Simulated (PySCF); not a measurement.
C₄H₁₁N₂PSi

The calculation's input:

```
{"job": {"kind": "nmr", "xc": "PBE0", "basis": "pcSseg-1"}, "charge": 0, "multiplicity": 1}
C      1.310219     0.871222    -2.575967
C      0.764220    -0.154471    -1.946761
C     -0.580869    -0.140944    -1.324722
Si    -0.382556     0.060788     0.562332
N      0.336836     1.612516     0.805812
P     -2.351241    -0.118354     1.669950
N      0.684680    -1.212395     1.103267
C      0.411872    -2.151124     1.880181
H      2.303540     0.825693    -2.988652
H      0.775077     1.796768    -2.715581
H      1.323981    -1.069743    -1.812972
H     -1.110908    -1.067393    -1.538766
H     -1.171914     0.688502    -1.707983
H      0.597421     1.900076     1.735387
H      1.046913     1.891579     0.146716
H     -2.778088     1.155920     1.361717
H     -1.794714     0.298020     2.866018
H      1.180792    -2.873990     2.136268
H     -0.575062    -2.303419     2.336297
```

Run with:

```sh
OMP_NUM_THREADS=1 python probes_run.py task.json out
```

Geometry: GFN2-xTB.

Computed with PySCF, PBE0/pcSseg-1, SCF density, gas phase, non-relativistic.

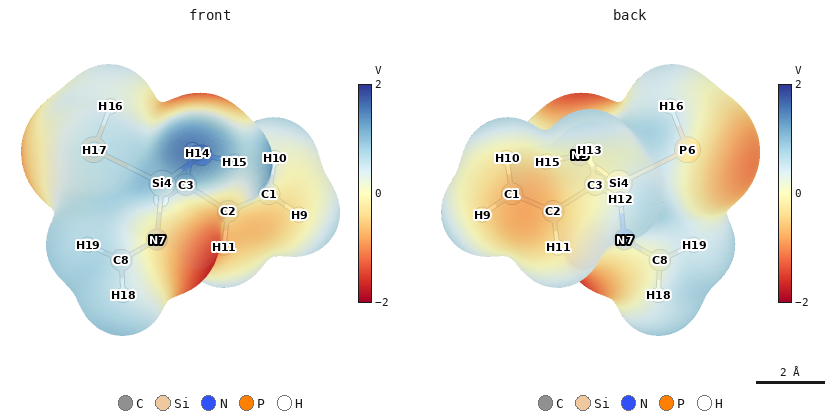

Figure 1. The molecular electrostatic potential painted on the density surface at 0.002 e/bohr³, seen from the front and from behind; the colour scale runs from red (negative) to blue (positive).

Which sites attract a positive test charge, and which a negative one?

Answer. A positive charge is drawn to the negative regions and a negative charge to the positive ones. The most negative region (about −1.6 V) lies over N7, the most positive (about +1.6 V) over H14. N7 is a likely acceptor of a hydrogen bond.

How polar is the molecule by this calculation?

Answer. Its dipole moment is 1.20 D.

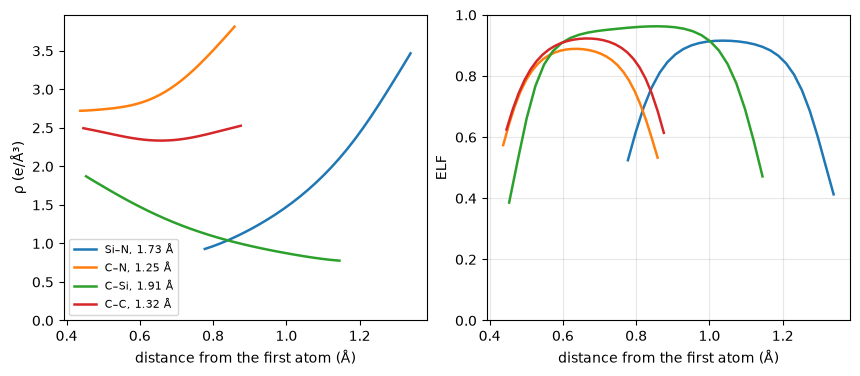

Figure 2. Total electron density and electron localisation function along straight lines between neighbouring atoms. The curves leave out the atomic cores.

Compare the contacts.

Answer. Si–N (1.73 Å): ρ is about 1.1 e/Å³ halfway; the ELF peaks at about 0.90 between the atoms (a polar covalent bond).
C–N (1.25 Å): the density is about 2.9 e/Å³ at the midpoint; the ELF peaks at about 0.90 between the atoms (a short, multiple covalent bond).
C–Si (1.91 Å): ρ is about 0.91 e/Å³ halfway; the ELF peaks at about 0.95 between the atoms (a shared electron pair).
C–C (1.32 Å): ρ is about 2.3 e/Å³ halfway; the ELF peaks at about 0.90 between the atoms: a short, multiple covalent bond.

The PBE0/pcSseg-1 NMR shielding run behind this (19 atoms in its input) took 92 s on one thread of Arm Neoverse N1, with a peak memory of 0.89 GiB. The host was shared, so the time is rough.
